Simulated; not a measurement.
# AlAs: band gap by functional

AlAs (space group F4̄3m, No. 216); a = 5.676 Å. Every run used the same cell, in the unnamed code. It was relaxed with r²SCAN.

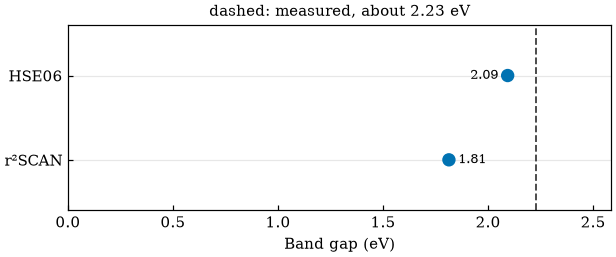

r²SCAN gives the smallest gap, 1.81 eV, and HSE06 the largest, 2.09 eV. Beside the measured gap of about 2.23 eV, r²SCAN lies 19 % too low and HSE06 6 % too low. Both place the valence top at Γ and the conduction bottom at X. None of the runs has spin–orbit coupling, which would lower the gaps somewhat.

Values given without a source come from calculations.

Measured cost of this study's runs, whether or not they are used above (unnamed code, r2SCAN, AlAs, 2 atoms, cutoff 500 eV), all on 4 threads of Intel Xeon at 2.50GHz (Skylake/Cascade Lake), shared host:

| run | k-mesh | dense mesh | runs | wall time |
| --- | --- | --- | --- | --- |
| SCF | 6×6×6 | – | 1 | 2.2 s |
| cell relaxation | 8×8×8 | – | 2 | 6.6 to 12 s each |
| SCF, dense-mesh levels and bands, from a saved state | 8×8×8 | 14×14×14 | 1 | 6.8 s |
| SCF and states at listed k-points, from a saved state | 8×8×8 | – | 1 | 9.7 s |

Each time is that of one step. Some steps read the files of earlier runs, which need not all be listed here.
